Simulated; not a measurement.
## VSnAu in the AlB2 type: lattice stability ahead of a resistivity run

Question: is the lattice of VSnAu in the AlB2 type stable, and if so, what are its coupling constant and resistivity?

Calculated with an electronic-structure code; DFT PBEsol, scalar-relativistic, plane waves, PAW; PAW set soft_1.

The structure was built from a prototype and need not be the compound's stable phase.

## (1) Set-up

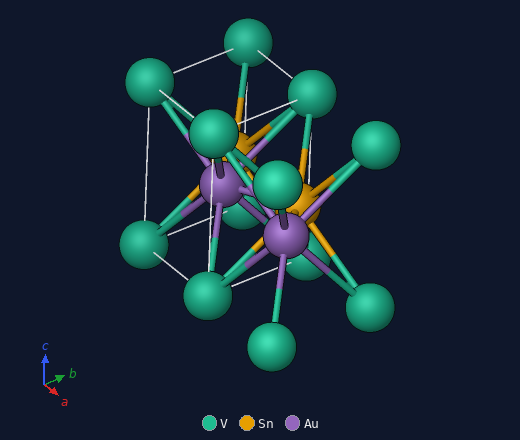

Start, viewed slightly off an axis; vanadium teal, tin orange, gold purple. 2×1×1 cells are drawn. Some periodic images of atoms are drawn too.

As a file:

```cif
data_structure
_symmetry_space_group_name_H-M 'P 1'
_symmetry_Int_Tables_number 1
_cell_length_a 3.9898
_cell_length_b 3.9898
_cell_length_c 4.1893
_cell_angle_alpha 90.000
_cell_angle_beta 90.000
_cell_angle_gamma 120.000
_cell_volume 57.75
loop_
_atom_site_label
_atom_site_type_symbol
_atom_site_fract_x
_atom_site_fract_y
_atom_site_fract_z
_atom_site_occupancy
V1 V 0.00000 0.00000 0.00000 1
Sn2 Sn 0.33333 0.66667 0.50000 1
Au3 Au 0.66667 0.33333 0.50000 1
```

## (2) Rough relaxation

Large forces or a large pressure at the start call for a first relaxation with loose thresholds.

input.yaml reads:

```yaml
crystal:
  lattice:
    - [3.98976, 0.0, 0.0]
    - [-1.99488, 3.45523, 0.0]
    - [0.0, 0.0, 4.18925]
  atoms:
    - { symbol: V, position: [0.0, 0.0, 0.0] }
    - { symbol: Sn, position: [0.33333333, 0.66666667, 0.5] }
    - { symbol: Au, position: [0.66666667, 0.33333333, 0.5] }
kpoints:
  mp_grid: { grid: [6, 6, 6] }
hamiltonian:
  xc: pbesol
  pseudopotentials: { kind: paw, paw: { folder: soft_1 }, xc_functional: pbe }
scf:
  occupations: { method: gaussian, width: 0.1 }
output:
  forces: true
  stress: true
  eigenvalues: true
relax:
  adjacent_minimum: "off"
  f_tol: 0.05
  max_steps: 80
  cell: { stress_tol: 0.5 }
```

On the command line:

```console
$ dft run input.yaml --threads 4 --pin off --max-ram 12288MiB --backend cpu --events-out ev --progress --plain --runs-dir out
```

Numbers of over 12 decimals in the logs are rounded to 6 here.

Log:

```text
The last accepted step is kept in <dir> (removed where the run ends without a failure and the disk answers)
Engine: dft, aarch64-unknown-linux-gnu
Pseudopotentials: kind: paw
Pseudopotential: V, paw, valence charge 13, recommended cutoff 420 eV (normal), soft_1/V.paw
Pseudopotential: Sn, paw, valence charge 14, recommended cutoff 420 eV (normal), soft_1/Sn.paw
Pseudopotential: Au, paw, valence charge 19, recommended cutoff 420 eV (normal), soft_1/Au.paw
Functional definition: PBEsol
  exchange = pbesol_x
  correlation = pbesol_c
Crystal: 3 atoms, lattice volume = 57.751 Å³
Basis set: ecut = 420 eV, 1131 PW (Γ), exchange–correlation on 54×54×60 points (8 copies of the dense FFT grid, shifted against one another)
Bands: 28, of which v1, the nominal top of the filled ones, is band 23 counted from 1 (22 counted from 0)
Symmetry: 12 space group operations
Space group: P-6m2 (ITA 187), of the structure as read, at distance tolerance 3.9e-5 Å
k-points: 28 of 216 (time reversal used)
Non-local potential: V, projectors of the file, l = 0: 3, l = 1: 2, l = 2: 3, l = 3: 1
Non-local potential: Sn, projectors of the file, l = 0: 2, l = 1: 2, l = 2: 2, l = 3: 1
Non-local potential: Au, projectors of the file, l = 0: 3, l = 1: 2, l = 2: 2, l = 3: 1
PAW form: soft (Blöchl's): semilocal exchange-correlation on the pseudo side does not see the compensation charge
PAW frozen core: V, regenerated for the run's functional, and the local potential with it (the file was generated under x = pbe(κ = 0.804, μ = 0.219515), c = pbe(β = 0.066725))
PAW frozen core: Sn, regenerated for the run's functional, and the local potential with it (the file was generated under x = pbe(κ = 0.804, μ = 0.219515), c = pbe(β = 0.066725))
PAW frozen core: Au, regenerated for the run's functional, and the local potential with it (the file was generated under x = pbe(κ = 0.804, μ = 0.219515), c = pbe(β = 0.066725))
PAW one-centre angular grid: V, 590 points (default); XC on 64 Gauss nodes
PAW one-centre angular grid: Sn, 590 points (default); XC on 64 Gauss nodes
PAW one-centre angular grid: Au, 590 points (default); XC on 64 Gauss nodes
Initial density: superposition of atomic densities (chi_scale 0.1, normalization cell, long waves kept (reshape's long-wave potential 0.00 eV rms))
Initial wavefunctions: pseudopotential atomic-orbital guess
Functional: x = pbesol(κ = 0.804, μ = 0.123457), c = pbesol(β = 0.046)
SCF iter   1: F=—  HF=-21853.207605 eV  |F-HF|=—  |Δ(HF+E_count)|=         —  Δρ=4.75e-1  dr2=2.39e2  ethr=3.10e-3  ⟨swp⟩=6.0  Hψ=3133  notcnv=0
preconditioner: auto → Kerker (q_TF=auto, 2.627 Å⁻¹)  [metal: Δε(μ)=0.011 eV  Ē_g=10.797 eV  σ=0.100 eV  W_gap=0.06  n_scr=20 (ndim 8)  ℏωp=26.8 eV  f_vac=0.000  D(μ)=6.95/eV (n_scr^D=84)]
SCF iter   2: F=—  HF=-21845.036305 eV  |F-HF|=—  |Δ(HF+E_count)|=    8.17e0  Δρ=2.04e-1  dr2=4.75e1  ethr=3.10e-3  ⟨swp⟩=3.5  Hψ=1725  notcnv=0  defer=4
SCF iter   3: F=—  HF=-21841.701263 eV  |F-HF|=—  |Δ(HF+E_count)|=    3.34e0  Δρ=9.84e-2  dr2=1.14e1  ethr=3.10e-3  ⟨swp⟩=2.7  Hψ=1446  notcnv=0
SCF iter   4: F=—  HF=-21840.802954 eV  |F-HF|=—  |Δ(HF+E_count)|=   8.98e-1  Δρ=4.84e-2  dr2=2.91e0  ethr=3.10e-3  ⟨swp⟩=2.1  Hψ=1119  notcnv=0
SCF iter   5: F=—  HF=-21840.398432 eV  |F-HF|=—  |Δ(HF+E_count)|=   4.05e-1  Δρ=1.14e-2  dr2=1.52e-1  ethr=3.10e-3  ⟨swp⟩=2.1  Hψ=1143  notcnv=0
SCF iter   6: F=—  HF=-21840.367159 eV  |F-HF|=—  |Δ(HF+E_count)|=   3.13e-2  Δρ=3.71e-3  dr2=6.17e-3  ethr=3.31e-4  ⟨swp⟩=2.3  Hψ=1307  notcnv=0
SCF iter   7: F=—  HF=-21840.365604 eV  |F-HF|=—  |Δ(HF+E_count)|=   1.56e-3  Δρ=1.45e-3  dr2=1.74e-3  ethr=1.34e-5  ⟨swp⟩=2.0  Hψ=1074  notcnv=0
SCF iter   8: F=—  HF=-21840.365321 eV  |F-HF|=—  |Δ(HF+E_count)|=   2.83e-4  Δρ=4.95e-4  dr2=2.29e-4  ethr=3.78e-6  ⟨swp⟩=1.6  Hψ=807  notcnv=0
SCF iter   9: F=—  HF=-21840.365297 eV  |F-HF|=—  |Δ(HF+E_count)|=   2.43e-5  Δρ=1.51e-4  dr2=2.06e-5  ethr=4.99e-7  ⟨swp⟩=1.5  Hψ=800  notcnv=0
SCF iter  10: F=—  HF=-21840.365292 eV  |F-HF|=—  |Δ(HF+E_count)|=   5.23e-6  Δρ=2.65e-5  dr2=4.68e-7  ethr=4.48e-8  ⟨swp⟩=2.0  Hψ=1039  notcnv=0
SCF iter  11: F=-21840.365292 eV  HF=-21840.365292 eV  |F-HF|=9.61e-8  |Δ(HF+E_count)|=   7.16e-8  Δρ=1.02e-5  dr2=9.44e-8  ethr=2.17e-10  ⟨swp⟩=6.2  Hψ=3420  notcnv=0
SCF 1 converged in 11 iterations: F = -21840.365292 eV  dr2 = 9.44e-8
  greatest PAW one-centre occupation: 1.000 electrons in one spin orbital (limit 2), on the Au atom at site 2 (counted from 0), in its partial waves of l = 0
relax step   1: F+E_penalty+E_count = -21840.36529164 eV  Δ(F+E_penalty+E_count) = +0.000e0 eV  max|allowed force component| = 1.357e-16 eV/Å  Δτ_max = 0.0000 Å  P = +22.064 GPa  Ω = 57.751 Å³  (11 SCF iters, dr2 threshold 1.00e-7 eV, accepted)
Crystal: 3 atoms, lattice volume = 61.303 Å³
Basis set: ecut = 420 eV, 1183 PW (Γ), exchange–correlation on 54×54×60 points (8 copies of the dense FFT grid, shifted against one another)
Initial density: handed on by an earlier stage of this run
Initial wavefunctions: those handed on with the density
iter 1 solved again at ethr=4.40e-4 eV; its pass at ethr=3.10e-3 eV (dr2=2.02e-1 eV) is discarded
SCF iter   1: F=—  HF=-21841.624043 eV  |F-HF|=—  |Δ(HF+E_count)|=         —  Δρ=1.35e-2  dr2=2.03e-1  ethr=4.40e-4  ⟨swp⟩=1.0  Hψ=4289  notcnv=0
preconditioner: auto → Resta (q_TF=auto, 2.601 Å⁻¹)  ε∞=5.8  [insulator: Δε(μ)=0.114 eV  Ē_g=11.823 eV  σ=0.100 eV  W_gap=0.58  n_scr=20 (ndim 8)  ℏωp=26.0 eV  f_vac=0.000  D(μ)=1.86/eV (n_scr^D=20)  ε∞_Penn≈5.8]
SCF iter   2: F=—  HF=-21841.599617 eV  |F-HF|=—  |Δ(HF+E_count)|=   2.44e-2  Δρ=5.63e-3  dr2=3.85e-2  ethr=4.40e-4  ⟨swp⟩=1.0  Hψ=785  notcnv=0
preconditioner: auto → Kerker (q_TF=auto, 2.601 Å⁻¹)  [metal: Δε(μ)=0.088 eV  Ē_g=11.748 eV  σ=0.100 eV  W_gap=0.46  n_scr=20 (ndim 8)  ℏωp=26.0 eV  f_vac=0.000  D(μ)=1.94/eV (n_scr^D=20)]
SCF iter   3: F=—  HF=-21841.594793 eV  |F-HF|=—  |Δ(HF+E_count)|=   4.82e-3  Δρ=1.23e-3  dr2=1.02e-3  ethr=8.36e-5  ⟨swp⟩=1.6  Hψ=951  notcnv=0
SCF iter   4: F=—  HF=-21841.594650 eV  |F-HF|=—  |Δ(HF+E_count)|=   1.43e-4  Δρ=4.24e-4  dr2=1.06e-4  ethr=2.22e-6  ⟨swp⟩=2.5  Hψ=1464  notcnv=0
SCF iter   5: F=—  HF=-21841.594614 eV  |F-HF|=—  |Δ(HF+E_count)|=   3.65e-5  Δρ=1.36e-4  dr2=2.28e-5  ethr=2.31e-7  ⟨swp⟩=2.0  Hψ=907  notcnv=0
SCF iter   6: F=—  HF=-21841.594607 eV  |F-HF|=—  |Δ(HF+E_count)|=   6.96e-6  Δρ=3.94e-5  dr2=1.34e-6  ethr=4.95e-8  ⟨swp⟩=2.0  Hψ=1048  notcnv=0
SCF iter   7: F=-21841.594607 eV  HF=-21841.594607 eV  |F-HF|=8.98e-8  |Δ(HF+E_count)|=   2.81e-7  Δρ=1.39e-5  dr2=1.43e-7  ethr=6.52e-10  ⟨swp⟩=6.4  Hψ=3265  notcnv=0
[...]
SCF 3 converged in 7 iterations: F = -21842.085344 eV  dr2 = 4.64e-8
relax step   3: F+E_penalty+E_count = -21842.08534355 eV  Δ(F+E_penalty+E_count) = -4.907e-1 eV  max|allowed force component| = 4.194e-16 eV/Å  Δτ_max = 0.0000 Å  P = +0.610 GPa  Ω = 60.230 Å³  energy of the carried Pulay correction = -8.227e-4 eV  (7 SCF iters, dr2 threshold 3.00e-7 eV, accepted)
[... from here on, the SCF cycles and remarks between the steps are left out ...]
relax step   4: F+E_penalty+E_count = -21842.46627115 eV  Δ(F+E_penalty+E_count) = -3.809e-1 eV  max|allowed force component| = 3.701e-16 eV/Å  Δτ_max = 0.0000 Å  P = -0.649 GPa  Ω = 58.549 Å³  energy of the carried Pulay correction = -4.105e-4 eV  (7 SCF iters, dr2 threshold 3.00e-7 eV, accepted)
relax step   5: F+E_penalty+E_count = -21842.78117010 eV  Δ(F+E_penalty+E_count) = -3.149e-1 eV  max|allowed force component| = 3.022e-16 eV/Å  Δτ_max = 0.0000 Å  P = -0.492 GPa  Ω = 56.495 Å³  energy of the carried Pulay correction = +1.270e-4 eV  (7 SCF iters, dr2 threshold 3.00e-7 eV, accepted)
relax step   6: F+E_penalty+E_count = -21843.09595267 eV  Δ(F+E_penalty+E_count) = -3.148e-1 eV  max|allowed force component| = 2.159e-16 eV/Å  Δτ_max = 0.0000 Å  P = +0.110 GPa  Ω = 54.426 Å³  energy of the carried Pulay correction = +6.916e-4 eV  (7 SCF iters, dr2 threshold 3.00e-7 eV, accepted)
relax step   7: F+E_penalty+E_count = -21843.34614461 eV  Δ(F+E_penalty+E_count) = -2.502e-1 eV  max|allowed force component| = 2.961e-16 eV/Å  Δτ_max = 0.0000 Å  P = +2.132 GPa  Ω = 52.260 Å³  energy of the carried Pulay correction = +1.311e-3 eV  (7 SCF iters, dr2 threshold 3.00e-7 eV, accepted)
relax step   8: F+E_penalty+E_count = -21843.37957656 eV  Δ(F+E_penalty+E_count) = -3.343e-2 eV  max|allowed force component| = 8.789e-17 eV/Å  Δτ_max = 0.0000 Å  P = +4.394 GPa  Ω = 50.799 Å³  energy of the carried Pulay correction = +1.719e-3 eV  (6 SCF iters, dr2 threshold 3.00e-7 eV, accepted)
relax step   9: F+E_penalty+E_count = -21843.41322403 eV  Δ(F+E_penalty+E_count) = -3.365e-2 eV  max|allowed force component| = 1.234e-17 eV/Å  Δτ_max = 0.0000 Å  P = -2.162 GPa  Ω = 53.087 Å³  energy of the carried Pulay correction = +1.008e-3 eV  (6 SCF iters, dr2 threshold 3.00e-7 eV, accepted)
relax step  10: F+E_penalty+E_count = -21843.41870496 eV  Δ(F+E_penalty+E_count) = -5.481e-3 eV  max|allowed force component| = 1.064e-16 eV/Å  Δτ_max = 0.0000 Å  P = +0.070 GPa  Ω = 52.323 Å³  energy of the carried Pulay correction = +1.251e-3 eV  (6 SCF iters, dr2 threshold 3.00e-7 eV, accepted)
relax step  11: F+E_penalty+E_count = -21843.43527512 eV  Δ(F+E_penalty+E_count) = -1.657e-2 eV  max|allowed force component| = 9.869e-17 eV/Å  Δτ_max = 0.0000 Å  P = +0.632 GPa  Ω = 52.323 Å³  stress off target by 1.06e0 GPa  SCF on the basis re-selected at this cell (its energy is not comparable with the rows above)  (6 SCF iters)
relax step  12: F+E_penalty+E_count = -21843.43654736 eV  Δ(F+E_penalty+E_count) = -1.272e-3 eV  max|allowed force component| = 1.357e-16 eV/Å  Δτ_max = 0.0000 Å  P = +0.071 GPa  Ω = 52.497 Å³  energy of the carried Pulay correction = -5.352e-5 eV  (6 SCF iters, dr2 threshold 3.00e-7 eV, accepted)
iter 1 solved again at ethr=7.26e-8 eV; its pass at ethr=3.10e-3 eV (dr2=3.34e-5 eV) is discarded
SCF iter   1: F=—  HF=-21843.436590 eV  |F-HF|=—  |Δ(HF+E_count)|=         —  Δρ=1.60e-4  dr2=2.82e-7  ethr=7.26e-8  ⟨swp⟩=3.9  Hψ=5144  notcnv=0
preconditioner: auto → none  [metal: Δε(μ)=0.027 eV  Ē_g=12.091 eV  σ=0.100 eV  W_gap=0.15  n_scr=8 (ndim 8)  ℏωp=28.1 eV  f_vac=0.000  D(μ)=4.10/eV (n_scr^D=44)]
SCF iter   2: F=—  HF=-21843.436600 eV  |F-HF|=—  |Δ(HF+E_count)|=   1.03e-5  Δρ=7.99e-5  dr2=7.12e-8  ethr=6.13e-10  ⟨swp⟩=1.8  Hψ=1243  notcnv=0
SCF iter   3: F=—  HF=-21843.436600 eV  |F-HF|=—  |Δ(HF+E_count)|=   2.64e-8  Δρ=3.31e-6  dr2=5.45e-9  ethr=1.55e-10  ⟨swp⟩=1.6  Hψ=808  notcnv=0
iter 4 did not close the SCF: its close was put off for the readings that it lacked (scf_convergence_deferred on its scf_iter line)
SCF iter   4: F=-21843.436600 eV  HF=-21843.436600 eV  |F-HF|=1.89e-10  |Δ(HF+E_count)|=   1.49e-9  Δρ=5.76e-7  dr2=2.26e-10  ethr=1.18e-11  ⟨swp⟩=2.2  Hψ=1061  notcnv=0
iter 5 did not close the SCF: its close was put off for the readings that it lacked (scf_convergence_deferred on its scf_iter line)
SCF iter   5: F=-21843.436600 eV  HF=-21843.436600 eV  |F-HF|=3.64e-12  |Δ(HF+E_count)|=  4.00e-11  Δρ=1.37e-7  dr2=8.57e-12  ethr=1.00e-12  ⟨swp⟩=2.1  Hψ=963  notcnv=0
SCF iter   6: F=-21843.436600 eV  HF=-21843.436600 eV  |F-HF|=3.64e-12  |Δ(HF+E_count)|=    0.00e0  Δρ=4.49e-8  dr2=1.43e-12  ethr=1.00e-12  ⟨swp⟩=2.0  Hψ=1855  notcnv=0
SCF 13 converged in 6 iterations: F = -21843.436600 eV  dr2 = 1.43e-12
relax step  13: F+E_penalty+E_count = -21843.43660008 eV  Δ(F+E_penalty+E_count) = -5.272e-5 eV  max|allowed force component| = 1.357e-16 eV/Å  Δτ_max = 0.0000 Å  P = +0.071 GPa  Ω = 52.497 Å³  stress off target by 1.28e-1 GPa  SCF on the basis re-selected at this cell (its energy is not comparable with the rows above)  (6 SCF iters)
basis re-selected at this cell: Δ(F+E_penalty+E_count) = -5.272e-5 eV, ΔP = +0.000 GPa vs the last step (what re-selecting the basis moved, of the pressure what is left beyond the Pulay correction that the steps carried, after the strain that the cell walked since its last selection, with what the two solves' SCF thresholds leave and, on support functions, any second-order correction that the steps lacked; it is no m [...]
SCF converged after 6 iterations
Free energy (F): -21843.436600 eV
Harris-Foulkes:  -21843.436600 eV  (|F-HF|=3.64e-12)
Internal energy: -21843.416123 eV  (E = F + TS)
E sigma→0 (E₀):  -21843.426362 eV
Entropy (-TS):   -0.020477 eV (-6.826 meV/atom)
Fermi energy:    17.296437 eV
--- Per-component energies (eV) ---
  E_band       = -428.622688
  E_kinetic    = 1043.563204
  E_local      = -3758.732290  (includes V_loc(G=0)·N_el)
  E_nonlocal   = 331.637491
  E_hartree    = 1689.167612
  E_xc         = -453.951946
  E_vxc        = -487.900869  (∫ρ·V_xc dr)
  E_paw        = -14986.578147  (= ΣΔE_a)
  E_vpaw       = -935.528403  (= ΣTr[D̂ρ^β])
  E_aug_tail   = 0.002899  (compensation charges beyond the density's cutoff)
  E_ewald      = -5709.268992
  E_core_change = 0.744046  (= ΣΔE_core)
  E_smearing   = -0.020477  (= −TS)
  E_closure    = -0.000000  (closes the sum)
  Σ components = -21843.436600   (vs F -21843.436600, Δ=0.00e0)
--- Forces (eV/Å), atoms counted from 1 ---
  atom   1  V      0.00000000     0.00000000     0.00000000
  atom   2  Sn    -0.00000000     0.00000000     0.00000000
  atom   3  Au     0.00000000    -0.00000000    -0.00000000
  max |Σ_I F_I| component: 1.48e-16 eV/Å
--- Stress (GPa, compression-positive) ---
        0.128128      -0.000000       0.000000
        0.000000       0.128128       0.000000
        0.000000       0.000000      -0.042514
  P = ⅓ Tr σ = 0.0712 GPa (0.712 kbar)
--- Band table (eV; the first three rows and the last of 28) ---
  k-point 0: bands = [... 19 lower, 15.0869, 15.0869, 15.5641, 17.3140, 18.2518, 18.2518, 19.9426, 19.9426, ... 1 higher]
  k-point 1: bands = [... 19 lower, 15.7306, 15.7306, 15.9914, 17.5849, 17.6807, 17.6807, 20.5159, 20.6539, ... 1 higher]
  k-point 2: bands = [... 19 lower, 15.7363, 16.7981, 16.7981, 17.1175, 17.1175, 18.4033, 18.8519, 20.5126, ... 1 higher]
  k-point 27: bands = [... 19 lower, 14.2986, 15.3355, 15.7094, 16.1197, 18.1744, 18.2606, 18.4669, 18.4735, ... 1 higher]
--- Relaxed structure (11 steps of the walk, 11 accepted, 2 SCFs on fresh bases) ---
  F+E_penalty+E_count = -21843.43660008 eV   max|allowed force component| = 1.357e-16 eV/Å   (the final SCF, on the basis selected at the relaxed cell)
  cell:  # Å, volume = 52.4968 Å³
    - [4.567146, 0, 0.0]
    - [-2.283573, 3.955265, 0.0]
    - [0.0, 0.0, 2.906115]
  atoms:
    - { symbol: V, position: [0, 0, 0.0] }
    - { symbol: Sn, position: [0.333333, 0.666667, 0.5] }
    - { symbol: Au, position: [0.666667, 0.333333, 0.5] }
```

Wall time 19 s (4 threads of Arm Neoverse V1, shared host); peak memory 0.42 GiB; 67 s of CPU time.

This run has no spin polarisation, although V can carry a moment.

Step by step:

```csv
step,energy less that of the first step (eV),largest force component (eV/Å),pressure (GPa),volume (Å³)
1,0.0000,0.0000,22.06,57.75
2,-1.2293,0.0000,3.73,61.30
3,-1.7201,0.0000,0.61,60.23
4,-2.1010,0.0000,-0.65,58.55
5,-2.4159,0.0000,-0.49,56.50
6,-2.7307,0.0000,0.11,54.43
7,-2.9809,0.0000,2.13,52.26
8,-3.0143,0.0000,4.39,50.80
9,-3.0479,0.0000,-2.16,53.09
10,-3.0534,0.0000,0.07,52.32
11*,-3.0700,0.0000,0.63,52.32
12,-3.0713,0.0000,0.07,52.50
13*,-3.0713,0.0000,0.07,52.50
```

Relaxation steps marked * repeat the geometry before them on a plane-wave basis chosen anew for their cell, so energy and pressure can jump there.

Forces are held to the 12 operations that the run works with; a distortion that breaks them can't arise in this run.

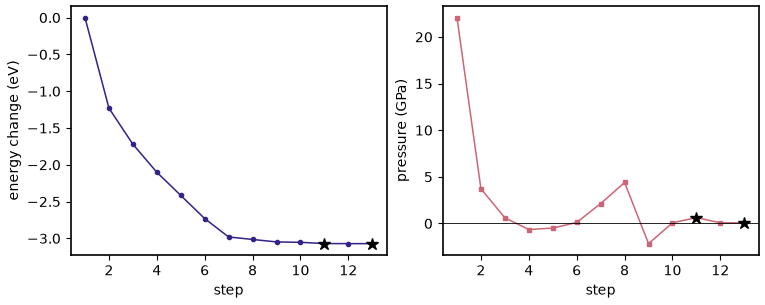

Energy and pressure along the relaxation. Stars mark steps on a basis chosen anew.

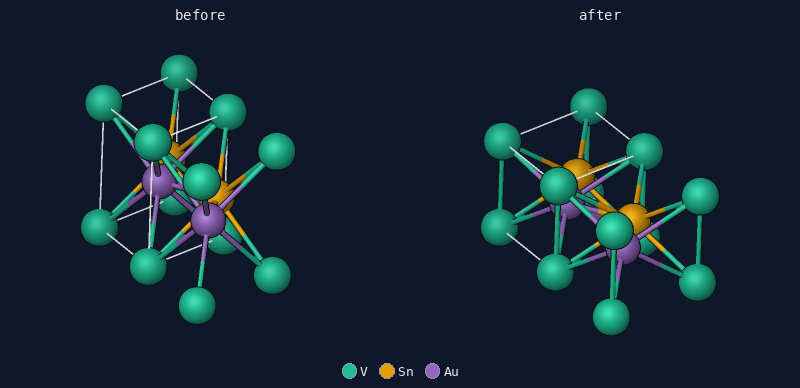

Before and after, at one scale.

```csv
cell as run,before,after,change
a (Å),3.990,4.567,+14.5 %
b (Å),3.990,4.567,+14.5 %
c (Å),4.189,2.906,-30.6 %
volume (Å³/atom),19.25,17.50,-9.1 %
```

The relaxed structure:

```cif
data_structure
_symmetry_space_group_name_H-M 'P 1'
_symmetry_Int_Tables_number 1
_cell_length_a 4.5671
_cell_length_b 4.5671
_cell_length_c 2.9061
_cell_angle_alpha 90.000
_cell_angle_beta 90.000
_cell_angle_gamma 120.000
_cell_volume 52.50
loop_
_atom_site_label
_atom_site_type_symbol
_atom_site_fract_x
_atom_site_fract_y
_atom_site_fract_z
_atom_site_occupancy
V1 V 0.00000 0.00000 0.00000 1
Sn2 Sn 0.33333 0.66667 0.50000 1
Au3 Au 0.66667 0.33333 0.50000 1
```

Numbers from this step:

```
pressure          : 0.07125 GPa
volume per atom   : 17.50 Å³/atom
metallic on mesh  : yes
gap on the k-mesh : 0 eV
```

The largest force is now zero by symmetry and the largest stress component 0.13 GPa.

## (3) Relaxation

Lattice constant and positions set the bands and the force constants, so the cell is relaxed first.

input.yaml, the sections that differ from step 2:

```yaml
crystal:
  lattice:
    - [4.5671460752, 0.0, 0.0]
    - [-2.2835730376, 3.9552645239, 0.0]
    - [0.0, 0.0, 2.9061149407]
  atoms:
    - { symbol: V, position: [0.0, 0.0, 0.0] }
    - { symbol: Sn, position: [0.3333333333, 0.6666666667, 0.5] }
    - { symbol: Au, position: [0.6666666667, 0.3333333333, 0.5] }
kpoints:
  mp_grid: { grid: [9, 9, 10] }
relax:
  adjacent_minimum: "off"
  f_tol: 0.005
  max_steps: 80
  cell: { stress_tol: 0.05 }
# hamiltonian, scf, output: as in step 2
```

Log:

```text
[the first part of the log is left out]
  E_paw        = -14986.603286  (= ΣΔE_a)
  E_vpaw       = -935.573183  (= ΣTr[D̂ρ^β])
  E_aug_tail   = 0.002900  (compensation charges beyond the density's cutoff)
  E_ewald      = -5709.157311
  E_core_change = 0.744046  (= ΣΔE_core)
  E_smearing   = -0.018891  (= −TS)
  E_closure    = -0.000000  (closes the sum)
  Σ components = -21843.436334   (vs F -21843.436334, Δ=0.00e0)
[...]
--- Stress (GPa, compression-positive) ---
       -0.008581       0.000000       0.000000
        0.000000      -0.008581       0.000000
        0.000000       0.000000      -0.009012
  P = ⅓ Tr σ = -0.0087 GPa (-0.087 kbar)
--- Band table (eV; the first three rows and the last of 72) ---
[...]
--- Relaxed structure (3 steps of the walk, 3 accepted, 1 SCFs on fresh bases) ---
[...]
cell:  # Å, volume = 52.5036 Å³
    - [4.569096, 0.0, 0.0]
    - [-2.284548, 3.956953, 0.0]
    - [0.0, 0.0, 2.904008]
  atoms:
    - { symbol: V, position: [0, 0, 0.0] }
    - { symbol: Sn, position: [0.333333, 0.666667, 0.500000] }
    - { symbol: Au, position: [0.666667, 0.333333, 0.500000] }
```

Run time: 14 s. Hardware: 4 threads; peak memory 0.48 GiB; 51 s of CPU time.

Little changed from the start: no atom moved by 0.005 Å and no cell edge by 0.1 %.

This step gave:

```yaml
pressure: -0.008725 GPa
```

The largest force is now zero by symmetry and the largest stress component 0.0090 GPa.

(Part 1 of 2 ends here.)

[Logs are printed without paths, hosts, clocks, repeated set-up lines and the standing remarks that a program may print on its own settings, such as how far it seeks lower states.]

[Hosts, paths, dates, database ids (printed as entryN), source tags and the programs' standing remarks are cut or masked in the printed files.]
